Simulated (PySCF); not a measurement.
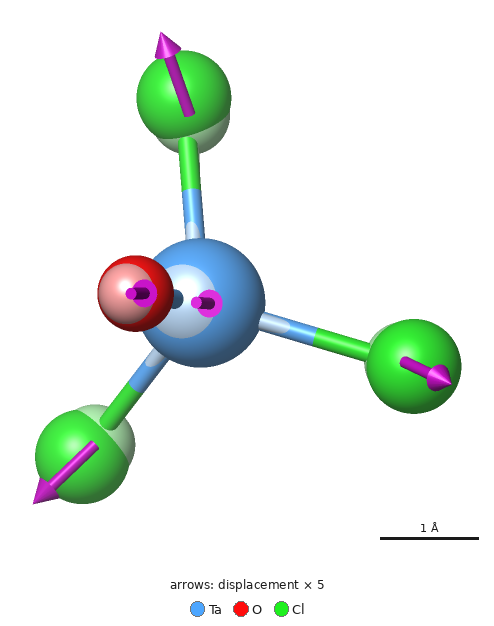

A relaxation of TaOCl3. The starting structure is drawn faded, the final one solid; purple arrows show the displacements, magnified 5 times. The two geometries are superimposed by the best rigid fit.

Style: ball-and-stick. Shown at a tilt.

The start comes from GFN2-xTB.

Computed with PBE0-D3(BJ)/def2-SVP geometry optimisation, gas phase (PySCF 2.14.0, density-fitted response routines). 

### What happened in the run?

The largest move after the best rigid fit is that of a Cl atom, 0.19 Å. By element the largest moves are Cl 0.19 Å, Ta 0.13 Å, O 0.12 Å. Some distances before and after: Cl–Ta 2.214 → 2.290 Å, O–Ta 1.693 → 1.701 Å. Bond angles that change, for instance: Cl–Ta–Cl 105.3° → 112.8°, Cl–Ta–Cl 105.5° → 111.9°, O–Ta–Cl 113.2° → 106.9°. After 15 geometry steps the energy has fallen by 7.31 kcal/mol. The largest force component goes from 1.7 to 0.025 eV/Å. The run took about 90 core-seconds on a shared host.
